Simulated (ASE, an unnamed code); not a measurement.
# CdS(110)/AlN(11-20) interface (296 atoms): cheaper and dearer calculations compared

Aim: see how far forces, energy, pressure and gap of CdS(110)/AlN(11-20) interface (296 atoms) move when the settings change, and what each change costs. A setting counts as converged where the r.m.s. difference of forces stays under 1 % of the r.m.s. force.

Program: the unnamed code. Level of theory: Kohn-Sham DFT, PBE, PAW (set soft_2), plane waves. Results are calculated unless marked as measured.

**1. The starting structure**

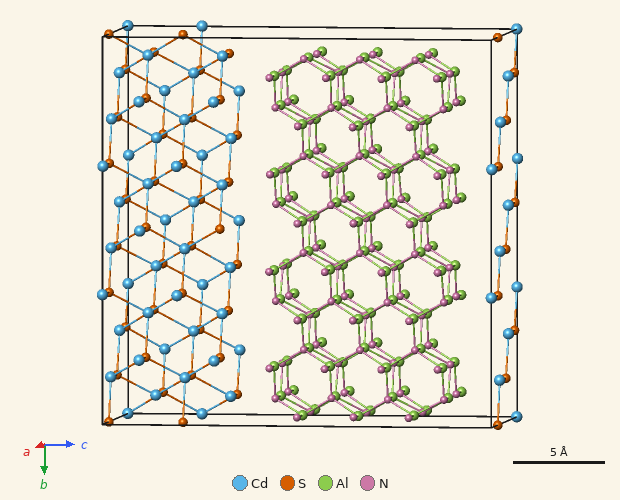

The starting structure, seen from the side, with the c axis across the page (cadmium blue, sulfur orange, aluminium green, nitrogen pink). Bonds to atoms that aren't drawn are left out. Some periodic images of atoms are drawn too.

The cell holds 296 atoms: 36 Cd, 36 S, 112 Al and 112 N. Cell: a = 10.077 Å, b = 21.377 Å, c = 21.617 Å, α = 90.0°, β = 90.0°, γ = 90.0°. It derives from CdS and AlN. Zinc-blende CdS(110), 4 repeat layers, 9 surface cells, strained +0.00 and +0.00 %; wurtzite AlN(11-20), 7 layers, 8 cells, +1.14 and -0.85 %; outer planes 3.06 Å apart and 3.06 Å at the second interface of the periodic stack; not relaxed, displaced by a Gaussian of 0.02 Å. Regions: CdS, 72 atoms (36 Cd and 36 S); AlN, 224 atoms (112 Al and 112 N).

Limits known from the start: The host structure and its lattice constant were typed by rule, without a check against the phase diagram. The Brillouin zone is sampled at Γ only, in a cell whose shortest periodic width is 10 Å.

**2. Plane-wave single point**

This run is the reference for what follows, at a cutoff of 420 eV.

The input, input.yaml:

```yaml
crystal:
  lattice:
    - [10.0771, 0.0, 0.0]
    - [0.0, 21.3767, 0.0]
    - [0.0, 0.0, 21.61665]
  atoms:
    - { symbol: Cd, position: [0.66633, 0.88666, 0.99916] }
    - { symbol: S, position: [0.08147, 0.77462, 0.99889] }
    - { symbol: Cd, position: [0.99877, 0.83332, 0.09408] }
    - { symbol: S, position: [0.74808, 0.83306, 0.09439] }
    - { symbol: Cd, position: [0.66628, 0.88717, 0.19029] }
    - { symbol: S, position: [0.08515, 0.7794, 0.19007] }
    - { symbol: Cd, position: [0.00082, 0.83373, 0.28705] }
    - { symbol: S, position: [0.75158, 0.83216, 0.28593] }
    - { symbol: Cd, position: [0.33344, 0.77614, 4.0e-05] }
    - { symbol: S, position: [0.74915, 0.66623, 0.00038] }
    - { symbol: Cd, position: [0.66703, 0.72042, 0.0958] }
    - { symbol: S, position: [0.41541, 0.71956, 0.09336] }
    - { symbol: Cd, position: [0.33685, 0.77645, 0.1908] }
    - { symbol: S, position: [0.74769, 0.66693, 0.18794] }
    - { symbol: Cd, position: [0.6658, 0.72138, 0.28583] }
    - { symbol: S, position: [0.415, 0.72033, 0.28463] }
    - { symbol: Cd, position: [0.00043, 0.66517, 0.99994] }
    - { symbol: S, position: [0.41967, 0.556, 0.99871] }
    - { symbol: Cd, position: [0.33337, 0.60908, 0.09404] }
    - { symbol: S, position: [0.08395, 0.61024, 0.09473] }
    - { symbol: Cd, position: [0.00073, 0.66596, 0.19146] }
    - { symbol: S, position: [0.4208, 0.55362, 0.1906] }
    - { symbol: Cd, position: [0.33606, 0.61152, 0.28493] }
    - { symbol: S, position: [0.08477, 0.61079, 0.28603] }
    - { symbol: Cd, position: [0.66907, 0.554, 0.00036] }
    - { symbol: S, position: [0.08392, 0.44464, 0.99999] }
    - { symbol: Cd, position: [0.9993, 0.50014, 0.09581] }
    - { symbol: S, position: [0.75051, 0.49759, 0.09546] }
    - { symbol: Cd, position: [0.66837, 0.55462, 0.18968] }
    - { symbol: S, position: [0.08431, 0.4442, 0.19125] }
    - { symbol: Cd, position: [0.00557, 0.49991, 0.28568] }
    - { symbol: S, position: [0.75339, 0.50043, 0.28569] }
    [... 258 atom lines left out ...]
    - { symbol: Al, position: [0.27887, 0.72782, 0.78685] }
    - { symbol: "N", position: [0.22284, 0.81121, 0.78662] }
    - { symbol: Al, position: [0.02963, 0.93589, 0.85901] }
    - { symbol: "N", position: [0.471, 0.85315, 0.85955] }
    - { symbol: Al, position: [0.28134, 0.8518, 0.85795] }
    - { symbol: "N", position: [0.22181, 0.93665, 0.85829] }
kpoints:
  mp_grid: { grid: [1, 1, 1] }
hamiltonian:
  xc: pbe
scf:
  occupations: { method: fermi_dirac, width: 0.025 }
output:
  forces: true
  stress: true
  populations: true
  dos:
    method: { smearing: { sigma: 0.08 } }
    de: 0.1
    projected:
      site_lists:
        Al: [Al]
        Cd: [Cd]
        "N": ["N"]
        S: [S]
        CdS: [0, 1, 2, 3, 4, 5, 6, 7, 8, 9, 10, 11, 12, 13, 14, 15, 16, 17, 18, 19, 20, 21, 22, 23, 24, 25, 26, 27, 28, 29, 30, 31, 32, 33, 34, 35, 36, 37, 38, 39, 40, 41, 42, 43, 44, 45, 46, 47, 48, 49, 50, 51, 52, 53, 54, 55, 56, 57, 58, 59, 60, 61, 62, 63, 64, 65, 66, 67, 68, 69, 70, 71]
  eigenvalues: true
  write_density: true
  write_potential: true
  volumetric_format: npy
```

Started as:

```bash
dft run input.yaml --threads 4 --pin off --max-ram 15872MiB --backend cpu --events-out ev --progress --plain --runs-dir out
```

Numbers of over 12 decimals in the logs are rounded to 6 here.

The log of the run:

```text
Engine: dft, aarch64-unknown-linux-gnu
Pseudopotentials: kind: paw
Pseudopotential: Cd, paw, valence charge 20, recommended cutoff 420 eV (normal), Cd.paw
Pseudopotential: S, paw, valence charge 6, recommended cutoff 420 eV (normal), S.paw
Pseudopotential: Al, paw, valence charge 3, recommended cutoff 420 eV (normal), Al.paw
Pseudopotential: N, paw, valence charge 5, recommended cutoff 420 eV (normal), N.paw
[... 5 lines on functional and potentials left out ...]
Crystal: 296 atoms, lattice volume = 4656.554 Å³
Basis set: ecut = 420 eV, 90987 PW (Γ), exchange–correlation on 144×288×300 points (8 copies of the dense FFT grid, shifted against one another)
Bands: 1212, of which v1, the nominal top of the filled ones, is band 916 counted from 1 (915 counted from 0)
Symmetry: 1 space group operations
Space group: P1 (ITA 1), of the structure as read, at distance tolerance 1.7e-4 Å
k-points: 1
[... 9 lines on functional and potentials left out ...]
Initial density: superposition of atomic densities (neutral atoms: chi_scale 0, normalization atom), corrected by the library's trained network
Initial wavefunctions: pseudopotential atomic-orbital guess
Functional: x = pbe(κ = 0.804, μ = 0.219515), c = pbe(β = 0.066725)
SCF iter   1: F=—  HF=-433111.553778 eV  |F-HF|=—  |Δ(HF+E_count)|=         —  Δρ=2.76e-3  dr2=1.48e0  ethr=1.77e-3  ⟨swp⟩=6.0  Hψ=5138  notcnv=0  defer=184
preconditioner: auto → Resta (q_TF=auto, 2.335 Å⁻¹)  ε∞=4.4  [insulator: Δε(μ)=0.794 eV  Ē_g=11.552 eV  σ=0.025 eV  W_gap=1.00  n_scr=992 (ndim 8)  ℏωp=21.4 eV  f_vac=0.062  D(μ)=0.00/eV (n_scr^D=0)  ε∞_Penn≈4.4]
SCF iter   2: F=—  HF=-433111.321779 eV  |F-HF|=—  |Δ(HF+E_count)|=   2.32e-1  Δρ=1.58e-3  dr2=2.40e-1  ethr=8.06e-5  ⟨swp⟩=2.0  Hψ=1507  notcnv=0  defer=288
SCF iter   3: F=—  HF=-433111.296242 eV  |F-HF|=—  |Δ(HF+E_count)|=   2.55e-2  Δρ=8.74e-4  dr2=6.63e-2  ethr=1.31e-5  ⟨swp⟩=2.0  Hψ=1617  notcnv=0  defer=288
SCF iter   4: F=—  HF=-433111.290334 eV  |F-HF|=—  |Δ(HF+E_count)|=   5.91e-3  Δρ=3.93e-4  dr2=1.05e-2  ethr=3.62e-6  ⟨swp⟩=2.0  Hψ=1618  notcnv=0  defer=288
SCF iter   5: F=—  HF=-433111.291205 eV  |F-HF|=—  |Δ(HF+E_count)|=   8.71e-4  Δρ=1.85e-4  dr2=2.33e-3  ethr=5.72e-7  ⟨swp⟩=2.0  Hψ=1616  notcnv=0  defer=288
SCF iter   6: F=—  HF=-433111.291720 eV  |F-HF|=—  |Δ(HF+E_count)|=   5.16e-4  Δρ=7.32e-5  dr2=3.77e-4  ethr=1.27e-7  ⟨swp⟩=2.0  Hψ=1637  notcnv=0  defer=288
SCF iter   7: F=—  HF=-433111.292107 eV  |F-HF|=—  |Δ(HF+E_count)|=   3.86e-4  Δρ=4.57e-5  dr2=1.33e-4  ethr=2.06e-8  ⟨swp⟩=2.0  Hψ=1615  notcnv=0  defer=288
SCF iter   8: F=—  HF=-433111.294633 eV  |F-HF|=—  |Δ(HF+E_count)|=   2.53e-3  Δρ=1.48e-5  dr2=1.66e-5  ethr=7.29e-9  ⟨swp⟩=2.0  Hψ=1903  notcnv=0  defer=288
SCF iter   9: F=—  HF=-433111.304294 eV  |F-HF|=—  |Δ(HF+E_count)|=   9.66e-3  Δρ=1.08e-5  dr2=5.83e-6  ethr=9.05e-10  ⟨swp⟩=3.0  Hψ=1697  notcnv=0  defer=288
SCF iter  10: F=—  HF=-433111.304297 eV  |F-HF|=—  |Δ(HF+E_count)|=   2.96e-6  Δρ=5.83e-6  dr2=1.86e-6  ethr=3.18e-10  ⟨swp⟩=2.0  Hψ=1615  notcnv=0  defer=288
SCF iter  11: F=—  HF=-433111.304298 eV  |F-HF|=—  |Δ(HF+E_count)|=   8.83e-7  Δρ=2.82e-6  dr2=4.79e-7  ethr=1.02e-10  ⟨swp⟩=2.0  Hψ=1663  notcnv=0  defer=288
SCF iter  12: F=-433111.304298 eV  HF=-433111.304298 eV  |F-HF|=2.33e-8  |Δ(HF+E_count)|=   4.27e-8  Δρ=9.70e-7  dr2=4.57e-8  ethr=5.46e-12  ⟨swp⟩=21.0  Hψ=10535  notcnv=0
SCF 1 converged in 12 iterations: F = -433111.304298 eV  dr2 = 4.57e-8
  greatest PAW one-centre occupation: 1.000 electrons in one spin orbital (limit 2), on the Cd atom at site 58 (counted from 0), in its partial waves of l = 0
SCF converged after 12 iterations
Free energy (F): -433111.304298 eV
Harris-Foulkes:  -433111.304298 eV  (|F-HF|=2.33e-8)
Internal energy: -433111.304289 eV  (E = F + TS)
E sigma→0 (E₀):  -433111.304293 eV
Entropy (-TS):   -0.000009 eV (-0.000 meV/atom)
Fermi energy:    6.582184 eV
--- Per-component energies (eV) ---
  E_band       = -18814.531056
  E_kinetic    = 39616.159591
  E_local      = -223313.068278  (includes V_loc(G=0)·N_el)
  E_nonlocal   = 8440.090958
  E_hartree    = 100863.155257
  E_xc         = -21159.105804
  E_vxc        = -23075.862322  (∫ρ·V_xc dr)
  E_paw        = -235245.090105  (= ΣΔE_a)
  E_vpaw       = -22208.178140  (= ΣTr[D̂ρ^β])
  E_aug_tail   = 0.011337  (compensation charges beyond the density's cutoff)
  E_ewald      = -102313.457245
  E_smearing   = -0.000009  (= −TS)
  E_closure    = -0.000000  (closes the sum)
  Σ components = -433111.304298   (vs F -433111.304298, Δ=0.00e0)
--- Forces (eV/Å), atoms counted from 1 ---
  atom   1  Cd    -0.29237712     0.88787740     0.23823961
  atom   2  S      0.34471795     0.02014025    -0.67043261
  atom   3  Cd     0.04359076    -0.31090176    -0.17926589
  atom   4  S      0.16053552    -0.33712779    -0.23105461
  atom   5  Cd    -0.04988022     0.23944461     0.16355571
  atom   6  S      0.01857336    -0.41019478     0.42176530
  atom   7  Cd    -0.20256427     0.49276251     0.00680399
  atom   8  S      0.08563225    -0.33877275     1.13360379
  atom   9  Cd    -0.46299843     0.47226615     0.27020381
  atom  10  S      0.16214165    -0.46244349    -0.34889353
  atom  11  Cd    -0.08211677     0.11271867    -0.45105254
  atom  12  S      0.18250807     0.05085191    -0.05625020
  atom  13  Cd    -0.09659724    -0.04495795    -0.20509655
  atom  14  S      0.40416688    -0.34567206     0.92768244
[...]
atom 295  Al     1.03297072     2.16920873    -0.29271816
  atom 296  N     -1.22728983    -0.64035176     0.44315817
  max |Σ_I F_I| component: 6.74e-4 eV/Å
--- Stress (GPa, compression-positive) ---
       -2.835188       0.098558       0.155731
        0.098557       1.810111      -0.143780
        0.155734      -0.143779       0.786352
  P = ⅓ Tr σ = -0.0796 GPa (-0.796 kbar)
--- Band table (eV) ---
  k-point 0: bands = ["-95.8465", "-95.8206", "-95.7974", "-95.7857", [... 1196 levels ...], "14.1288", "14.1384", "14.1458", "14.1569", "14.1769", "14.1808", "14.1979", "14.2051", "14.2206", "14.2288", "14.2488", "14.2611"]
--- Löwdin populations: 296 sites ---
  site symbol       q [e]
     0     Cd     18.7564
     1      S      6.9363
     2     Cd     18.7234
[...]
295      N      5.9606
  spilling = 0.008011 (of n_electrons = 1832.000000)
```

It took 8.5 min on 4 threads of Arm Neoverse V1, shared host; peak memory 9.2 GiB.

The program notes that it cut back its work space to fit the memory limit.

Read from the output:

- free energy: -433111.3043 eV
- free energy per atom: -1463.2139 eV/atom
- SCF cycles: 12
- pressure: -0.07958 GPa
- r.m.s. force component: 0.6629 eV/Å
- longest force: 2.703 eV/Å
- Fermi energy: 6.582 eV
- gap (highest filled to lowest empty level): 0.5997 eV
- spilling of the projection: 0.008011

The r.m.s. force component of 0.66 eV/Å and the pressure of -0.080 GPa set the scale for the differences below.

**3. Support functions low**

The cell is solved in localised support functions.

This step: Kohn-Sham DFT, PBE, PAW (set soft_2), localised support functions (low) (unnamed code).

input.yaml, the sections that differ from step 2:

```yaml
scf:
  occupations: { method: fermi_dirac, width: 0.025 }
  eigensolver: { kind: { support_functions: { accuracy: low } } }
  mixing: { beta: 0.2 }
  max_iter: 150
output:
  forces: true
  stress: true
  populations: true
  dos:
    method: { smearing: { sigma: 0.08 } }
    de: 0.1
    projected:
      site_lists:
        Al: [Al]
        Cd: [Cd]
        "N": ["N"]
        S: [S]
        CdS: [0, 1, 2, 3, 4, 5, 6, 7, 8, 9, 10, 11, 12, 13, 14, 15, 16, 17, 18, 19, 20, 21, 22, 23, 24, 25, 26, 27, 28, 29, 30, 31, 32, 33, 34, 35, 36, 37, 38, 39, 40, 41, 42, 43, 44, 45, 46, 47, 48, 49, 50, 51, 52, 53, 54, 55, 56, 57, 58, 59, 60, 61, 62, 63, 64, 65, 66, 67, 68, 69, 70, 71]
# crystal, kpoints, hamiltonian: as in step 2
```

The log of the run:

```text
Warning: scf.eigensolver.kind.support_functions: disabling space-group detection — the functions' gradient is summed over unrotated k-points, so no spatial operation reduces the k-mesh or symmetrises the density; time reversal is kept, so that k and −k are solved as one point where they differ and the mesh holds both, and exact exchange and, on two spinor components, a DFT+U term hold to it where the run has them: [...]
settings of this run that can trade accuracy for cost: scf.eigensolver.kind.support_functions; scf.eigensolver.kind.support_functions.accuracy: low [...]
[...]
Crystal: 296 atoms, lattice volume = 4656.554 Å³
Basis set: ecut = 420 eV, 90987 PW (Γ), exchange–correlation on 144×288×300 points (8 copies of the dense FFT grid, shifted against one another)
Bands: 1100, of which v1, the nominal top of the filled ones, is band 916 counted from 1 (915 counted from 0)
Symmetry: 1 space group operations
k-points: 1
[...]
SCF iter   1: F=—  HF=-433124.307847 eV  |F-HF|=—  |Δ(HF+E_count)|=         —  Δρ=9.93e-2  dr2=6.10e2  ethr=1.00e-1
[...]
SCF iter  17: F=—  HF=-433111.964736 eV  |F-HF|=—  |Δ(HF+E_count)|=   3.04e-3  Δρ=4.71e-5  dr2=1.31e-4  ethr=1.16e-8  κ⁻¹=6.4e-5(r=7)
SCF iter  18: F=-433111.970353 eV  HF=-433111.970327 eV  |F-HF|=2.64e-5  |Δ(HF+E_count)|=   5.59e-3  Δρ=3.75e-5  dr2=5.56e-5  ethr=7.16e-9
SCF 1 converged in 18 iterations: F = -433112.062264 eV  dr2 = 5.56e-5
[...]
output.dos: on the support functions the solved levels are converged up to 3.886 eV from the Fermi level, so that the curves end at 3.365 eV, below the run's highest bands: a larger scf.n_extra_bands or scf.max_iter (beside forces or a stress its default or more) can extend them
the matrices among the support functions were diagonalised in the basis of the SCF's bands, which misses a state that none of these holds: the run has no GPU that diagonalises such matrices
SCF converged after 18 iterations
Stability not checked: this state was not tested for a lower state beside it, because the mixer in use, unlike msr1, does not test its closes by its own steps (another_mixer; see scf.mixing.algorithm and scf.lower_state_search)
Free energy (F): -433112.062264 eV
[...]
Internal energy: -433112.062255 eV  (E = F + TS)
E sigma→0 (E₀):  -433112.062259 eV
Entropy (-TS):   -0.000009 eV (-0.000 meV/atom)
Fermi energy:    6.582336 eV
[...]
Σ components = -433112.062264   (vs F -433112.062264, Δ=0.00e0)
--- Forces (eV/Å), atoms counted from 1 ---
  atom   1  Cd    -0.29203161     0.88847292     0.23860411
  atom   2  S      0.34520509     0.01931232    -0.66920289
  atom   3  Cd     0.04445219    -0.31098534    -0.17913768
  atom   4  S      0.16067621    -0.33737500    -0.23067063
[...]
atom 296  N     -1.22860647    -0.64121335     0.44113705
  max |Σ_I F_I| component: 6.76e-2 eV/Å
--- Stress (GPa, compression-positive) ---
       -2.838210       0.097818       0.155848
        0.097816       1.807711      -0.143740
        0.155850      -0.143741       0.791085
  P = ⅓ Tr σ = -0.0798 GPa (-0.798 kbar)
--- Band table (eV) ---
[...]
guard bands above this table: 118 of the run's 1100 bands (output.publish_guard_bands: true publishes all)
--- Löwdin populations: 296 sites ---
  site symbol       q [e]
     0     Cd     18.7563
     1      S      6.9365
     2     Cd     18.7233
[...]
295      N      5.9599
  spilling = 0.008024 (of n_electrons = 1832.000000)
[...]
```

Run time: 9.7 min. Hardware: 4 threads; peak memory 7.5 GiB.

The program notes that the band table was not solved further than the SCF left it and it switched symmetry off.

Keys that differ from the reference: support_functions.accuracy = "low", scf.max_iter = 150 and scf.mixing.beta = 0.2.

Forces differ from the reference by 0.67 meV/Å r.m.s., 0.10 % of their size, well within a tolerance of 1 %; the energy by -2.6 meV/atom.

**4. Functional revPBE**

This functional strengthens the gradient correction of exchange, which tends to weaken binding against PBE.

This step: Kohn-Sham DFT, revPBE, PAW (set soft_2), plane waves (unnamed code).

input.yaml, the sections that differ from step 3:

```yaml
hamiltonian:
  xc: revpbe
scf:
  occupations: { method: fermi_dirac, width: 0.025 }
output:
  forces: true
  stress: true
  populations: true
  dos:
    method: { smearing: { sigma: 0.1 } }
    de: 0.1
    projected:
      site_lists:
        Al: [Al]
        Cd: [Cd]
        "N": ["N"]
        S: [S]
        CdS: [0, 1, 2, 3, 4, 5, 6, 7, 8, 9, 10, 11, 12, 13, 14, 15, 16, 17, 18, 19, 20, 21, 22, 23, 24, 25, 26, 27, 28, 29, 30, 31, 32, 33, 34, 35, 36, 37, 38, 39, 40, 41, 42, 43, 44, 45, 46, 47, 48, 49, 50, 51, 52, 53, 54, 55, 56, 57, 58, 59, 60, 61, 62, 63, 64, 65, 66, 67, 68, 69, 70, 71]
  eigenvalues: true
# crystal, kpoints: as in step 3
```

The log of the run:

```text
[...]
Crystal: 296 atoms, lattice volume = 4656.554 Å³
Basis set: ecut = 420 eV, 90987 PW (Γ), exchange–correlation on 144×288×300 points (8 copies of the dense FFT grid, shifted against one another)
Bands: 1212, of which v1, the nominal top of the filled ones, is band 916 counted from 1 (915 counted from 0)
Symmetry: 1 space group operations
[...]
k-points: 1
[...]
SCF iter   1: F=—  HF=-433768.890009 eV  |F-HF|=—  |Δ(HF+E_count)|=         —  Δρ=3.85e-3  dr2=2.05e0  ethr=1.77e-3  ⟨swp⟩=6.0  Hψ=5138  notcnv=0  defer=185
[...]
SCF iter  12: F=—  HF=-433768.526814 eV  |F-HF|=—  |Δ(HF+E_count)|=   3.00e-7  Δρ=1.36e-6  dr2=1.01e-7  ethr=6.04e-11  ⟨swp⟩=2.0  Hψ=1615  notcnv=0  defer=288
SCF iter  13: F=-433768.526814 eV  HF=-433768.526814 eV  |F-HF|=1.64e-8  |Δ(HF+E_count)|=   1.61e-7  Δρ=1.15e-6  dr2=8.16e-8  ethr=5.46e-12  ⟨swp⟩=20.0  Hψ=7083  notcnv=0
SCF 1 converged in 13 iterations: F = -433768.526814 eV  dr2 = 8.16e-8
[...]
SCF converged after 13 iterations
Free energy (F): -433768.526814 eV
[...]
Internal energy: -433768.526810 eV  (E = F + TS)
E sigma→0 (E₀):  -433768.526812 eV
Entropy (-TS):   -0.000004 eV (-0.000 meV/atom)
Fermi energy:    6.714124 eV
[...]
Σ components = -433768.526814   (vs F -433768.526814, Δ=0.00e0)
--- Forces (eV/Å), atoms counted from 1 ---
  atom   1  Cd    -0.27051631     0.86099691     0.18929721
  atom   2  S      0.32905301     0.04868680    -0.72396705
  atom   3  Cd     0.04184749    -0.31655925    -0.19001541
  atom   4  S      0.15854141    -0.33721824    -0.23605893
[...]
atom 296  N     -1.20891133    -0.58906363     0.57041511
  max |Σ_I F_I| component: 8.06e-4 eV/Å
--- Stress (GPa, compression-positive) ---
       -0.902490       0.122853       0.160457
        0.122850       3.809031      -0.149142
        0.160459      -0.149141       2.688189
  P = ⅓ Tr σ = 1.8649 GPa (18.649 kbar)
--- Band table (eV) ---
[...]
--- Löwdin populations: 296 sites ---
  site symbol       q [e]
     0     Cd     18.7472
     1      S      6.9510
     2     Cd     18.7149
[...]
295      N      5.9710
  spilling = 0.007968 (of n_electrons = 1832.000000)
```

Wall time 8.2 min (4 threads); peak memory 9.2 GiB.

Forces differ from the reference by 29 meV/Å r.m.s., 4.4 % of their size; the pressure by +1.9 GPa and the gap by +0.044 eV.

(Continued in part 2 of 3.)

[Logs are printed without paths, hosts, clocks, repeated set-up lines and the standing remarks that a program may print on its own settings, such as how far it seeks lower states.]

[Hosts, paths, dates, database ids (printed as entryN), source tags and the programs' standing remarks are cut or masked in the printed files.]
